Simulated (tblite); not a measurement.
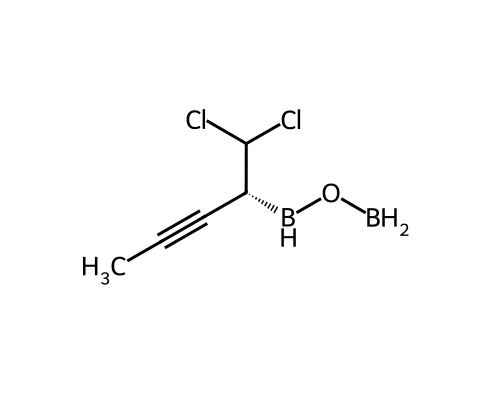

The picture comes from a calculation with tblite.

**Write the SMILES.**

BOB[C@H](C#CC)C(Cl)Cl

**What is the molecular formula?**

C5H8B2Cl2O.

**An optimisation with GFN2-xTB gave a structure of which point group?**

C1.

The GFN2-xTB harmonic vibrations run behind this (18 atoms in its input) took 0.97 s on one thread of Intel Xeon Platinum 8488C, with a peak memory of 0.18 GiB. The host was shared, so the time is rough.
